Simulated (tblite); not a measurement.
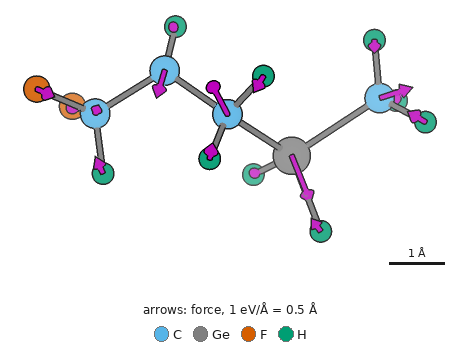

Starting geometry of C4H9F2Ge (multiplicity 2) with the computed forces as purple arrows. A ball-and-stick model, seen at a tilt.

Level of theory: tblite 0.8.0, GFN2-xTB geometry optimisation, gas phase. 

Question: What follows when this structure is relaxed?

Answer: It isn't relaxed: the largest force vector, on a C atom, is 2.82 eV/Å. The final displacements have little in common with the starting forces (cosine between the two patterns 0.17). The atom that moves furthest after the best rigid fit is an H atom (1.89 Å). Largest moves by element: H 1.89 Å, F 1.86 Å, C 0.88 Å, Ge 0.35 Å. Near-neighbour distances that change, for instance: C–Ge 1.917 → 2.061 Å, Ge–H 1.574 → 1.520 Å, C–F 1.400 → 1.348 Å, C–H 1.134 → 1.088 Å. Bond angles that change, for instance: Ge–C–C 118.0° → 111.8°, C–Ge–H 104.7° → 110.6°, C–C–H 106.9° → 111.8°. Among other motions, groups turn about C–C by about 65°, C–Ge by about 55°, C–Ge by about 45°. After 180 geometry steps the energy has fallen by 58.9 kJ/mol. Cost: 1.1 s on 1 thread of Arm Neoverse V1, on a shared host.
